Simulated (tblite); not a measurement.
**Geometry relaxation, with input and output: C3H2F6O2 (part 1 of 2)**

The run: geometry relaxation of C3H2F6O2 ((CF3)2C(OH)2). Method and program: GFN2-xTB geometry optimisation, gas phase (tblite 0.8.0).

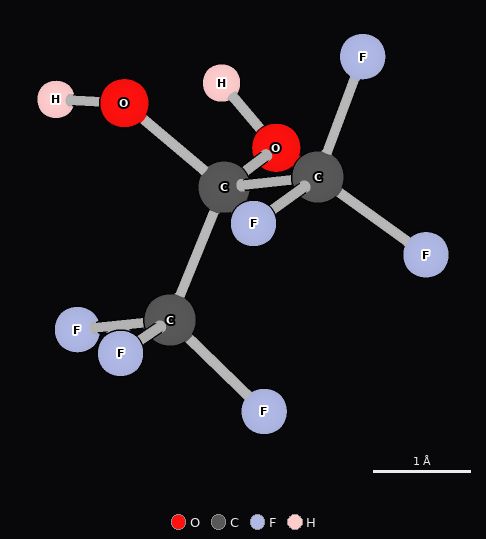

The starting structure (ball-and-stick view, seen at a tilt). Bond lengths as drawn: C–C 1.50 to 1.52 Å, C–F 1.36 to 1.41 Å, C–O 1.38 to 1.39 Å and H–O 0.99 to 1.00 Å.

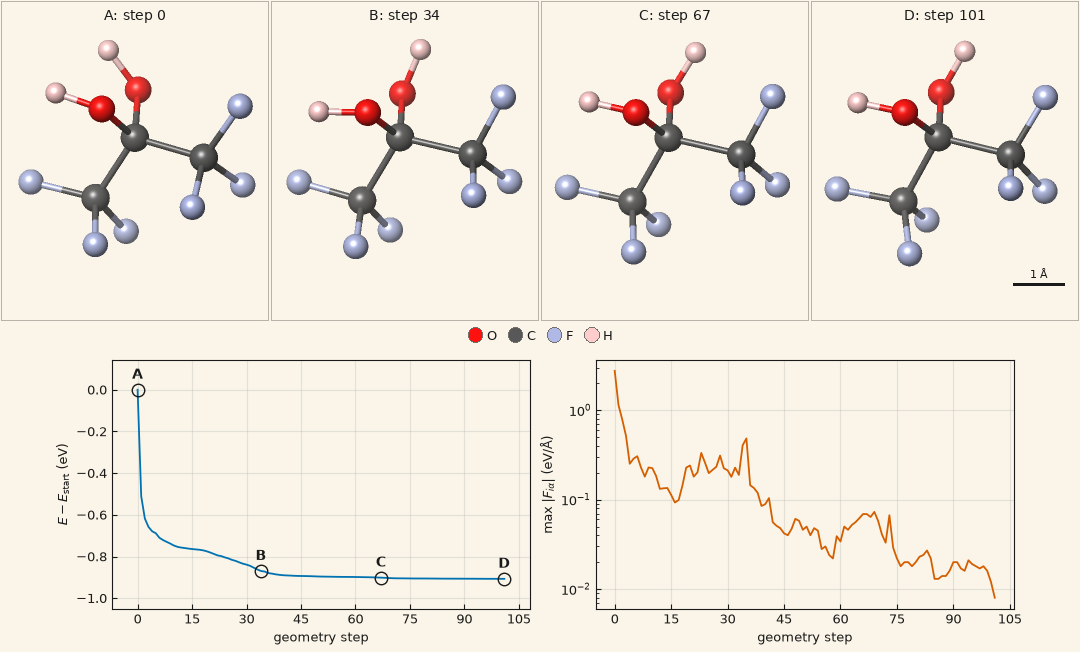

Frames of the relaxation (ball-and-stick view, seen at a tilt) above the curves, on which the letters mark them (steps are counted from 0).

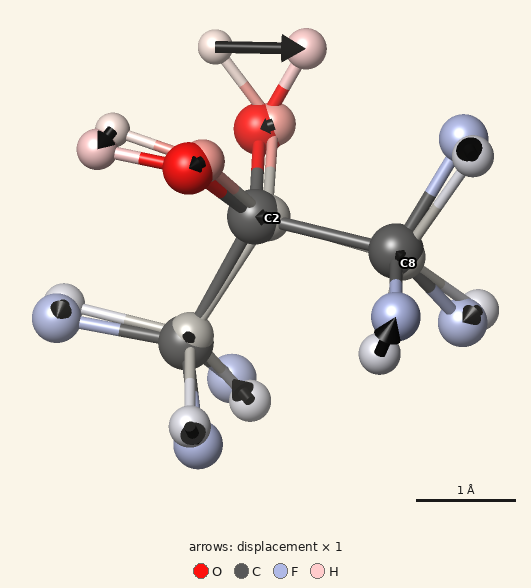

Start (faint) and end (solid) with the displacements as black arrows, at true length (ball-and-stick view, seen at a tilt). The two geometries are laid on each other by the best rigid fit. H12 moves most after the best rigid fit: 0.92 Å. By element the largest moves are H 0.92 Å, F 0.46 Å, O 0.17 Å, C 0.13 Å. Distances before and after: C4–F5 1.406 → 1.332 Å, C4–F6 1.393 → 1.324 Å, C2–C4 1.495 → 1.555 Å, C2–C8 1.516 → 1.555 Å. Among the angles that change: C2–C8–F11 106.1° → 112.9°, O1–C2–O3 108.0° → 113.6°, C2–C8–F10 114.6° → 108.9°. The energy falls by 0.907 eV in 101 geometry steps. The largest force component goes from 2.8 to 0.008 eV/Å. (Atoms are counted from 1 in the order of the input.)

The input and output of the run follow.

### The input
```
{"job": {"kind": "relax", "xc": "GFN2-xTB", "basis": "xTB"}, "charge": 0, "multiplicity": 1}
O      0.172700     0.495300    -1.542900
C      0.076000     0.230800    -0.194500
O     -0.002800     1.448500     0.477400
C     -1.158700    -0.557600     0.104800
F     -1.173700    -0.799600     1.489800
F     -1.146500    -1.814700    -0.494800
F     -2.304300     0.080700    -0.297700
C      1.312600    -0.445400     0.364300
F      1.519200    -1.671900    -0.293000
F      2.456800     0.268500     0.225700
F      1.049100    -0.683600     1.705200
H     -0.035400     1.444800    -1.759900
H     -0.769200     2.004600     0.197800
```

The first line tells a small driver script what to run in tblite; the rest is the geometry in Å.

Launched with:
```bash
OMP_NUM_THREADS=2 python <driver script> task.json out
```

### Log
```
step      E/eV     max force
  0   -1195.67952    3.191
  1   -1196.19039    1.403
  2   -1196.29741    0.827
  3   -1196.33752    0.559
  4   -1196.35825    0.281
  5   -1196.36766    0.348
  6   -1196.38938    0.393
  7   -1196.40048    0.244
  8   -1196.40916    0.225
  9   -1196.41742    0.276
 10   -1196.42671    0.339
 11   -1196.43315    0.245
 12   -1196.43658    0.133
 13   -1196.43896    0.135
 14   -1196.44143    0.177
 15   -1196.44363    0.166
 16   -1196.44532    0.122
 17   -1196.44698    0.132
 18   -1196.44966    0.176
 19   -1196.45426    0.308
 20   -1196.46023    0.349
 21   -1196.46702    0.278
 22   -1196.47398    0.249
 23   -1196.47739    0.359
 24   -1196.48346    0.375
 25   -1196.48857    0.223
 26   -1196.49563    0.234
 27   -1196.50050    0.287
 28   -1196.50752    0.344
 29   -1196.51393    0.277
 30   -1196.51838    0.238
 31   -1196.52432    0.193
 32   -1196.53313    0.243
 33   -1196.54170    0.255
 34   -1196.54912    0.478
 35   -1196.55163    0.563
 36   -1196.55903    0.159
 37   -1196.56153    0.167
 38   -1196.56485    0.164
 39   -1196.56733    0.121
 40   -1196.56920    0.098
 41   -1196.57010    0.127
 42   -1196.57089    0.066
 43   -1196.57189    0.059
 44   -1196.57258    0.052
 45   -1196.57290    0.050
 46   -1196.57316    0.045
 47   -1196.57351    0.061
 48   -1196.57407    0.074
 49   -1196.57478    0.081
 50   -1196.57540    0.060
 51   -1196.57578    0.057
 52   -1196.57605    0.046
 53   -1196.57634    0.062
 54   -1196.57667    0.058
 55   -1196.57697    0.034
 56   -1196.57717    0.036
 57   -1196.57729    0.024
 58   -1196.57740    0.026
 59   -1196.57753    0.041
 60   -1196.57774    0.045
 61   -1196.57803    0.056
 62   -1196.57839    0.051
 63   -1196.57872    0.056
 64   -1196.57908    0.066
 65   -1196.57957    0.073
 66   -1196.58018    0.097
 67   -1196.58086    0.104
 68   -1196.58166    0.088
 69   -1196.58259    0.074
 70   -1196.58343    0.059
 71   -1196.58393    0.044
 72   -1196.58416    0.040
 73   -1196.58423    0.076
 74   -1196.58448    0.034
 75   -1196.58465    0.024
 76   -1196.58481    0.020
 77   -1196.58487    0.022
 78   -1196.58491    0.022
 79   -1196.58498    0.020
 80   -1196.58506    0.022
 81   -1196.58516    0.029
 82   -1196.58530    0.031
 83   -1196.58547    0.033
 84   -1196.58562    0.025
 85   -1196.58568    0.014
 86   -1196.58571    0.014
 87   -1196.58575    0.015
 88   -1196.58580    0.016
 89   -1196.58587    0.020
 90   -1196.58594    0.020
 91   -1196.58598    0.021
 92   -1196.58603    0.019
 93   -1196.58609    0.020
 94   -1196.58620    0.023
 95   -1196.58632    0.022
 96   -1196.58641    0.020
 97   -1196.58646    0.023
 98   -1196.58649    0.023
 99   -1196.58651    0.019
100   -1196.58652    0.013
101   -1196.58653    0.009
```

### Trajectory as extended XYZ (Å, eV, eV/Å), 37 of the 102 frames kept, from step=0 to step=101
```
13
Properties=species:S:1:pos:R:3:forces:R:3 step=0 energy=-1195.67952
O     0.1727    0.4953   -1.5429    0.0040   0.2820  -0.9520
C     0.0760    0.2308   -0.1945    0.0280   2.7570  -0.8130
O    -0.0028    1.4485    0.4774   -0.2930   0.4270   0.4120
C    -1.1587   -0.5576    0.1048   -1.3240  -2.7010   1.0650
F    -1.1737   -0.7996    1.4898   -1.2490   0.4070  -2.2750
F    -1.1465   -1.8147   -0.4948   -0.3000   1.9030   0.8620
F    -2.3043    0.0807   -0.2977    1.4400  -0.7910   0.7800
C     1.3126   -0.4454    0.3643    0.9910  -1.8010   0.5400
F     1.5192   -1.6719   -0.2930   -0.1450   1.8970   1.3630
F     2.4568    0.2685    0.2257   -1.4680  -0.8690   0.3370
F     1.0491   -0.6836    1.7052    1.5980   0.1310  -1.8470
H    -0.0354    1.4448   -1.7599    0.3060  -1.0450   0.3010
H    -0.7692    2.0046    0.1978    0.4130  -0.5970   0.2270
13
Properties=species:S:1:pos:R:3:forces:R:3 step=3 energy=-1196.33752
O     0.1753    0.4918   -1.5720    0.0100  -0.1040   0.0760
C     0.0759    0.2904   -0.2102    0.0510  -0.1050   0.0990
O    -0.0046    1.4662    0.4991    0.0440   0.0480   0.0230
C    -1.1643   -0.6020    0.1234    0.1860   0.3070  -0.1970
F    -1.2355   -0.7929    1.4311   -0.5170  -0.0870   0.1950
F    -1.1608   -1.7767   -0.4762   -0.0180  -0.1880  -0.1250
F    -2.2694    0.0536   -0.2678   -0.1220   0.0140   0.0760
C     1.3124   -0.4697    0.3616   -0.1190   0.3880  -0.1360
F     1.5176   -1.6252   -0.2483   -0.0260  -0.2220  -0.0120
F     2.4222    0.2445    0.2385    0.1350   0.1520  -0.0510
F     1.1159   -0.6894    1.6561    0.3740  -0.1860   0.1420
H    -0.0246    1.4198   -1.7595    0.1120  -0.0440  -0.2380
H    -0.7646    1.9901    0.2064   -0.1090   0.0290   0.1470
13
Properties=species:S:1:pos:R:3:forces:R:3 step=6 energy=-1196.38938
O     0.1772    0.4783   -1.5661   -0.0020  -0.0470   0.0590
C     0.0782    0.2956   -0.1982   -0.0650   0.0160   0.1020
O    -0.0010    1.4767    0.5024   -0.0250   0.0360  -0.0290
C    -1.1647   -0.5944    0.1196   -0.3060  -0.1740   0.1740
F    -1.3106   -0.8011    1.4300    0.0740  -0.0340  -0.0690
F    -1.1614   -1.7772   -0.4852    0.0570   0.2080   0.0130
F    -2.2767    0.0552   -0.2602   -0.0060   0.1150  -0.2210
C     1.3203   -0.4521    0.3577    0.1910  -0.2310   0.1540
F     1.5094   -1.6281   -0.2408    0.0150   0.1760  -0.1090
F     2.4304    0.2633    0.2267   -0.0270   0.0370  -0.1720
F     1.1770   -0.7100    1.6580    0.0210   0.0840   0.0140
H    -0.0038    1.4041   -1.7944    0.1150  -0.1550  -0.0550
H    -0.7789    1.9902    0.2330   -0.0420  -0.0300   0.1390
13
Properties=species:S:1:pos:R:3:forces:R:3 step=8 energy=-1196.40916
O     0.1782    0.4653   -1.5555   -0.0070  -0.1590   0.0410
C     0.0753    0.2957   -0.1826   -0.0640   0.0180   0.0580
O     0.0002    1.4843    0.5014   -0.0010   0.0280   0.0790
C    -1.1828   -0.5954    0.1262   -0.0130   0.0860   0.0170
F    -1.3510   -0.8095    1.4296    0.1160  -0.0400  -0.0120
F    -1.1575   -1.7677   -0.4920   -0.0370   0.1170   0.0120
F    -2.2845    0.0657   -0.2720    0.0590   0.0370  -0.1810
C     1.3369   -0.4523    0.3646   -0.1390   0.0040  -0.0150
F     1.5056   -1.6224   -0.2467    0.1250   0.1410  -0.1030
F     2.4362    0.2795    0.2067   -0.1240  -0.1180  -0.1000
F     1.2139   -0.7175    1.6641    0.0240   0.1220   0.0080
H     0.0168    1.3854   -1.8205    0.0990  -0.1700   0.1090
H    -0.7918    1.9894    0.2590   -0.0370  -0.0650   0.0870
13
Properties=species:S:1:pos:R:3:forces:R:3 step=11 energy=-1196.43315
O     0.1772    0.4258   -1.5351   -0.0400  -0.1200   0.0300
C     0.0648    0.2976   -0.1559    0.0400  -0.0430  -0.0080
O     0.0010    1.4960    0.5103   -0.0060  -0.0380   0.0260
C    -1.2027   -0.5827    0.1332    0.1840   0.1110  -0.1180
F    -1.3865   -0.8231    1.4279   -0.0240   0.0840  -0.0110
F    -1.1584   -1.7427   -0.5002   -0.0550  -0.0810  -0.0480
F    -2.2856    0.0841   -0.3084    0.0570   0.0100   0.0790
C     1.3378   -0.4489    0.3696   -0.0980   0.1310  -0.0910
F     1.5163   -1.5995   -0.2681   -0.0240  -0.0750   0.0050
F     2.4267    0.2866    0.1684   -0.0380   0.0750  -0.0050
F     1.2616   -0.7103    1.6721   -0.0240   0.0270  -0.0400
H     0.0569    1.3383   -1.8358    0.0730  -0.0510   0.1290
H    -0.8135    1.9793    0.3042   -0.0450  -0.0310   0.0520
13
Properties=species:S:1:pos:R:3:forces:R:3 step=14 energy=-1196.44143
O     0.1720    0.4029   -1.5291   -0.0310   0.0360  -0.0610
C     0.0647    0.2952   -0.1500   -0.0050  -0.0260  -0.0370
O    -0.0005    1.4954    0.5148   -0.0200  -0.0320  -0.0600
C    -1.1961   -0.5760    0.1276   -0.1020  -0.1350   0.0530
F    -1.3946   -0.8162    1.4224    0.0240   0.0540  -0.0170
F    -1.1641   -1.7393   -0.5059    0.0000   0.0120   0.0010
F    -2.2771    0.0924   -0.3122    0.0290   0.0690   0.0190
C     1.3329   -0.4416    0.3642    0.1220  -0.0760   0.0350
F     1.5160   -1.5959   -0.2725   -0.0530   0.0150   0.0440
F     2.4177    0.2970    0.1556    0.0030   0.0920  -0.0220
F     1.2704   -0.7028    1.6678   -0.0300   0.0110  -0.0180
H     0.0784    1.3183   -1.8242    0.0830   0.0310   0.0130
H    -0.8242    1.9710    0.3238   -0.0200  -0.0500   0.0490
13
Properties=species:S:1:pos:R:3:forces:R:3 step=17 energy=-1196.44698
O     0.1629    0.3861   -1.5296   -0.0430   0.0550  -0.0410
C     0.0637    0.2873   -0.1485   -0.0260  -0.0080  -0.0460
O    -0.0031    1.4907    0.5101    0.0130  -0.0110  -0.0390
C    -1.2002   -0.5799    0.1267    0.0040   0.0550   0.0050
F    -1.4056   -0.8067    1.4202    0.0130  -0.0580   0.0520
F    -1.1704   -1.7381   -0.5119   -0.0670  -0.0160   0.0510
F    -2.2689    0.1093   -0.3139   -0.0140  -0.0020  -0.0160
C     1.3407   -0.4384    0.3624   -0.0760   0.0330  -0.0070
F     1.5110   -1.5941   -0.2717    0.0930   0.0020   0.0200
F     2.4123    0.3186    0.1403   -0.0140  -0.0740   0.0140
F     1.2806   -0.6969    1.6653    0.0460   0.0230   0.0300
H     0.1115    1.3058   -1.8175    0.0990   0.0800  -0.0360
H    -0.8388    1.9566    0.3503   -0.0280  -0.0790   0.0120
13
Properties=species:S:1:pos:R:3:forces:R:3 step=20 energy=-1196.46023
O     0.1249    0.3725   -1.5488   -0.0600   0.1770   0.1040
C     0.0538    0.2661   -0.1633    0.0490   0.0630   0.0370
O    -0.0082    1.4755    0.4836   -0.0300   0.1170   0.0680
C    -1.2152   -0.5835    0.1299    0.1980   0.2410  -0.1570
F    -1.4167   -0.7969    1.4267   -0.0300  -0.0450  -0.0510
F    -1.2073   -1.7391   -0.5076   -0.1490  -0.0820   0.0670
F    -2.2521    0.1501   -0.3194   -0.1470  -0.1770   0.1010
C     1.3441   -0.4301    0.3581   -0.1270   0.0840  -0.1130
F     1.5260   -1.5886   -0.2604    0.1630  -0.1520  -0.0460
F     2.3949    0.3493    0.1099    0.0440  -0.0990   0.0240
F     1.3082   -0.6718    1.6653   -0.0140   0.0660  -0.0020
H     0.2237    1.3029   -1.8067    0.1270  -0.1450   0.0000
H    -0.8804    1.8941    0.4151   -0.0230  -0.0480  -0.0320
13
Properties=species:S:1:pos:R:3:forces:R:3 step=22 energy=-1196.47398
O     0.0962    0.3840   -1.5607    0.0120   0.1490   0.0960
C     0.0494    0.2599   -0.1776    0.0510   0.0870   0.0680
O    -0.0122    1.4712    0.4691   -0.1130   0.1160   0.1140
C    -1.2157   -0.5776    0.1259   -0.0420  -0.0420  -0.0420
F    -1.4128   -0.7939    1.4273    0.0340   0.0690  -0.1160
F    -1.2417   -1.7443   -0.4947   -0.0330   0.0080   0.0030
F    -2.2506    0.1609   -0.3141   -0.1770  -0.1390   0.1060
C     1.3381   -0.4263    0.3499    0.1490  -0.0780  -0.0440
F     1.5492   -1.5927   -0.2515    0.0150  -0.0670  -0.0160
F     2.3861    0.3543    0.0987    0.0970   0.0200  -0.0460
F     1.3157   -0.6497    1.6633   -0.1320   0.0550  -0.0950
H     0.2993    1.3044   -1.7985    0.1140  -0.2020  -0.0100
H    -0.9052    1.8503    0.4451    0.0230   0.0230  -0.0180
13
Properties=species:S:1:pos:R:3:forces:R:3 step=25 energy=-1196.48857
O     0.0797    0.3904   -1.5561    0.0610   0.1870  -0.0550
C     0.0492    0.2635   -0.1763   -0.0490   0.0090  -0.0140
O    -0.0188    1.4764    0.4727   -0.1710  -0.0110   0.0820
C    -1.2198   -0.5737    0.1201   -0.1310  -0.1110   0.0710
F    -1.4141   -0.7886    1.4207    0.0640   0.0540   0.0410
F    -1.2626   -1.7453   -0.4903    0.0780   0.0380  -0.0650
F    -2.2653    0.1570   -0.3060   -0.0730  -0.0580   0.0340
C     1.3444   -0.4260    0.3410    0.0760  -0.0080   0.0010
F     1.5639   -1.5986   -0.2503   -0.0580   0.0760   0.0240
F     2.3897    0.3593    0.0842    0.0590  -0.0250  -0.0500
F     1.3160   -0.6338    1.6562   -0.0700   0.0030  -0.0660
H     0.3575    1.2898   -1.7990    0.1030  -0.1980   0.0020
H    -0.9242    1.8301    0.4652    0.1120   0.0440  -0.0040
13
Properties=species:S:1:pos:R:3:forces:R:3 step=28 energy=-1196.50752
O     0.0510    0.4133   -1.5565    0.1330   0.3060  -0.0830
C     0.0352    0.2661   -0.1810   -0.0510  -0.0390  -0.1010
O    -0.0457    1.4693    0.4916   -0.0450  -0.0940   0.0420
C    -1.2425   -0.5769    0.1192    0.1730   0.1260  -0.0350
F    -1.4027   -0.7721    1.4254   -0.0080  -0.0920   0.0700
F    -1.2888   -1.7437   -0.4947    0.0770  -0.0480   0.0080
F    -2.3008    0.1457   -0.2892    0.0500  -0.0410   0.0380
C     1.3547   -0.4161    0.3232   -0.2550   0.1380  -0.0140
F     1.5812   -1.5952   -0.2470   -0.1090   0.0220  -0.0390
F     2.4020    0.3651    0.0452   -0.1230  -0.0390   0.0260
F     1.3088   -0.6014    1.6381    0.1070  -0.0090   0.0590
H     0.5006    1.2447   -1.7996   -0.0290  -0.3110   0.0530
H    -0.9574    1.8015    0.5075    0.0790   0.0810  -0.0220
13
Properties=species:S:1:pos:R:3:forces:R:3 step=31 energy=-1196.52432
O     0.0404    0.4291   -1.5591    0.0210   0.1680   0.0320
C     0.0213    0.2697   -0.1864    0.0170   0.0450   0.0180
O    -0.0625    1.4559    0.5152   -0.1130   0.1280   0.0010
C    -1.2435   -0.5736    0.1185   -0.0430  -0.0850  -0.0100
F    -1.4000   -0.7701    1.4291    0.0740  -0.1080  -0.0770
F    -1.2874   -1.7402   -0.5007    0.0840  -0.0370   0.0810
F    -2.3136    0.1342   -0.2783    0.0330   0.0280  -0.0030
C     1.3390   -0.4004    0.3135    0.0510  -0.1260   0.0600
F     1.5711   -1.5829   -0.2521   -0.1800  -0.0290  -0.0600
F     2.3931    0.3671    0.0203   -0.1700   0.0920   0.0040
F     1.3192   -0.5845    1.6296    0.0250   0.0320   0.0250
H     0.5899    1.1929   -1.7984    0.0260  -0.1190  -0.0160
H    -0.9714    1.8034    0.5310    0.1740   0.0100  -0.0560
13
Properties=species:S:1:pos:R:3:forces:R:3 step=34 energy=-1196.54912
O     0.0268    0.4612   -1.5446    0.2510   0.4050  -0.0360
C     0.0016    0.2905   -0.1742   -0.0180   0.0340   0.1220
O    -0.0839    1.4537    0.5648    0.0750   0.1750  -0.0630
C    -1.2441   -0.5760    0.1155   -0.1080  -0.1130   0.0610
F    -1.3914   -0.8004    1.4226    0.0780  -0.0480   0.0130
F    -1.2451   -1.7437   -0.5038   -0.0300  -0.0130  -0.0470
F    -2.3315    0.1095   -0.2649    0.0010  -0.0440  -0.0640
C     1.3110   -0.3904    0.3125    0.0480  -0.0320  -0.0340
F     1.5007   -1.5683   -0.2819   -0.0060   0.0110   0.1040
F     2.3476    0.3856   -0.0168    0.0490   0.0210  -0.0670
F     1.3501   -0.5670    1.6274   -0.0620  -0.0780  -0.0720
H     0.7224    1.0971   -1.8153   -0.2840  -0.3160   0.1830
H    -0.9686    1.8486    0.5410    0.0060  -0.0010  -0.1000
13
Properties=species:S:1:pos:R:3:forces:R:3 step=36 energy=-1196.55903
O     0.0247    0.4913   -1.5396   -0.0780   0.0850   0.0390
C    -0.0021    0.3025   -0.1710   -0.0200  -0.0270   0.0380
O    -0.0844    1.4594    0.5788    0.0490   0.0690  -0.0940
C    -1.2444   -0.5832    0.1161    0.0500   0.0180   0.0400
F    -1.3644   -0.8132    1.4238   -0.0170  -0.0370   0.0510
F    -1.2286   -1.7521   -0.5016   -0.0450   0.0260  -0.0810
F    -2.3455    0.0851   -0.2548    0.0510  -0.0760  -0.0310
C     1.3028   -0.3935    0.3112   -0.0490   0.0920  -0.0460
F     1.4799   -1.5712   -0.2846    0.0300   0.0090   0.0920
F     2.3444    0.3779   -0.0142    0.0720  -0.0130  -0.0790
F     1.3331   -0.5685    1.6245   -0.0100  -0.1130  -0.0050
H     0.7363    1.0902   -1.8183   -0.0150  -0.0630   0.1450
H    -0.9562    1.8756    0.5119   -0.0190   0.0300  -0.0700
13
Properties=species:S:1:pos:R:3:forces:R:3 step=39 energy=-1196.56733
O     0.0100    0.5180   -1.5315   -0.0400   0.0010  -0.0210
C    -0.0074    0.3106   -0.1672    0.0130   0.0300  -0.0170
O    -0.0841    1.4700    0.5802   -0.0640   0.0220  -0.0350
C    -1.2393   -0.5881    0.1209   -0.0080  -0.0290   0.0140
F    -1.3463   -0.8249    1.4289   -0.0500  -0.0490  -0.0050
F    -1.2218   -1.7530   -0.5090    0.0470   0.0380  -0.0080
F    -2.3504    0.0592   -0.2485    0.0010   0.0370   0.0200
C     1.2945   -0.3873    0.3064    0.0850  -0.0570   0.0650
F     1.4686   -1.5711   -0.2775   -0.0030  -0.0100  -0.0440
F     2.3476    0.3701   -0.0227   -0.0430  -0.0200  -0.0030
F     1.3190   -0.5780    1.6192    0.0390   0.0350  -0.0070
H     0.7547    1.0778   -1.8023   -0.0110  -0.0240   0.0780
H    -0.9495    1.8971    0.4854    0.0330   0.0260  -0.0370
```

The GFN2-xTB geometry optimisation behind this (13 atoms in its input) took 1.1 s of wall time on 2 threads of Intel Xeon Platinum 8375C, with a peak memory of 0.18 GiB. The host was shared with other jobs, which can slow a run.
